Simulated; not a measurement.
A ladder of methods for C2HBF2 (SMILES C#CB(F)F)

The species is C2HBF2 (6 atoms), meant as a singlet with charge 0. SMILES: `C#CB(F)F`. Geometry: optimised at B3LYP/def2-SVP.

```xyz
6

C    -0.8901    0.4542    1.2623
C    -0.2182    0.1063    0.3106
B     0.6260   -0.3313   -0.8841
F     0.1587   -1.1842   -1.7764
F     1.8499    0.1294   -1.0626
H    -1.4843    0.7617    2.1041
```

Each level gives the dissociation energy of the F5–B3 bond into doublet F and doublet C2HBF (shapes relaxed at B3LYP/def2-SVP, no zero-point term) (eV). The values are calculated.

```json
{"level": "HF/def2-SVP", "kind": "Hartree–Fock", "program": "unnamed code", "value (eV)": "5.82", "less CCSD(T)/def2-SVP": "-1.49", "CPU time (all runs)": "2.3 s"}
{"level": "SVWN5/def2-SVP", "kind": "LDA", "program": "unnamed code", "value (eV)": "8.65", "less CCSD(T)/def2-SVP": "+1.34", "CPU time (all runs)": "1.6 s"}
{"level": "PBE/def2-SVP", "kind": "GGA", "program": "unnamed code", "value (eV)": "7.61", "less CCSD(T)/def2-SVP": "+0.30", "CPU time (all runs)": "3.8 s"}
{"level": "B3LYP/def2-SVP", "kind": "global hybrid", "program": "unnamed code", "value (eV)": "7.45", "less CCSD(T)/def2-SVP": "+0.14", "CPU time (all runs)": "3.7 s"}
{"level": "CAM-B3LYP/def2-SVP", "kind": "range-separated hybrid", "program": "unnamed code", "value (eV)": "7.64", "less CCSD(T)/def2-SVP": "+0.33", "CPU time (all runs)": "4.1 s"}
{"level": "B2PLYP/def2-SVP", "kind": "double hybrid", "program": "unnamed code", "value (eV)": "7.47", "less CCSD(T)/def2-SVP": "+0.16", "CPU time (all runs)": "4.7 s"}
{"level": "RPA@PBE/def2-SVP", "kind": "RPA", "program": "unnamed code", "value (eV)": "6.79", "less CCSD(T)/def2-SVP": "-0.52", "CPU time (all runs)": "6.7 s"}
{"level": "MP2/def2-SVP", "kind": "perturbation theory", "program": "unnamed code", "value (eV)": "7.83", "less CCSD(T)/def2-SVP": "+0.52", "CPU time (all runs)": "2.5 s"}
{"level": "CCSD(T)/def2-SVP", "kind": "coupled cluster or CI", "program": "unnamed code", "value (eV)": "7.31", "less CCSD(T)/def2-SVP": "0.00", "CPU time (all runs)": "9.7 s"}
```

CCSD(T)/def2-SVP is the highest level here, not the true value. The values span 5.82 to 8.65 eV. Spin contamination of the reference (⟨S²⟩ at least 0.1 too high) touches HF/def2-SVP, MP2/def2-SVP, CCSD(T)/def2-SVP. Hartree–Fock misses the correlation of the electron pair that is broken and comes out low. Measured bond enthalpies also hold zero-point and thermal terms, a few tenths of an eV less. Times are those of the runs behind each value, whatever else they computed, on shared processors: orders of magnitude only.

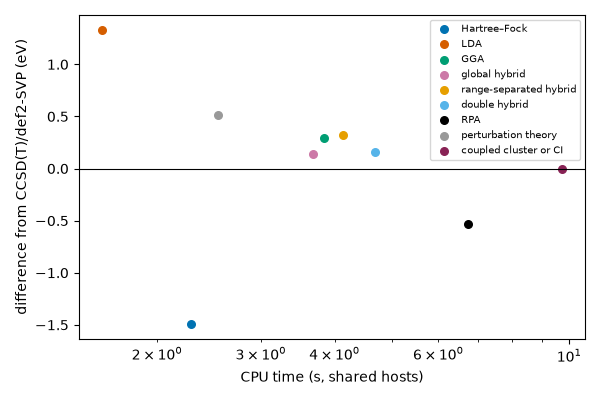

Difference from CCSD(T)/def2-SVP against processor time, one point a level.

Hardware used for the timed runs behind this: one thread of AMD EPYC 7R43 (Zen 3). The hosts were shared, and the program was a development build.
